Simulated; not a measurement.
# States layer by layer in eight layers of CdO(001)

The density of states of eight layers of CdO(001), projected onto the atoms of each layer (PBEsol, 10 × 10 k-points in the plane). Symbols along the top name the layers, the dashed line is the Fermi level. The brightest or darkest 1 % of values share one colour.

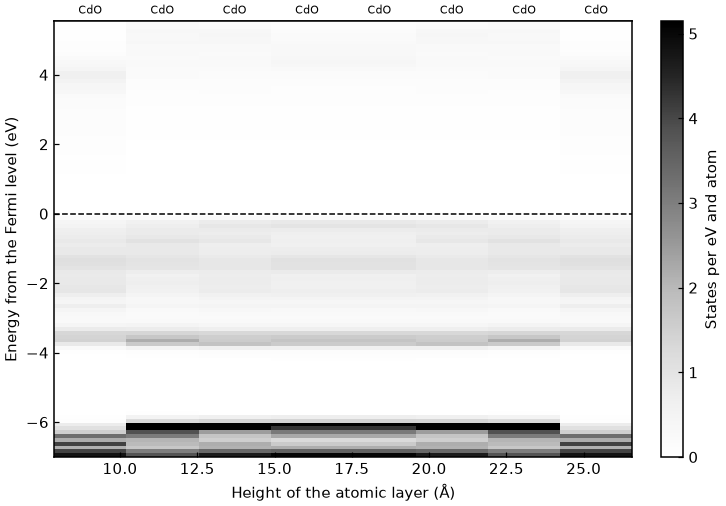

Within 1 eV of the Fermi level the lowest layer holds 0.28 states per eV and atom, the topmost 0.28 and the middle one 0.31. Only some of the empty bands were computed, so the map stops below the last of them and may lack states near its top.

Run time: 55 s on 4 threads of Arm Neoverse V1, shared host (SCF and DOS, PBEsol, CdO, 16 atoms, k-mesh 10×10×1, cutoff 420 eV).
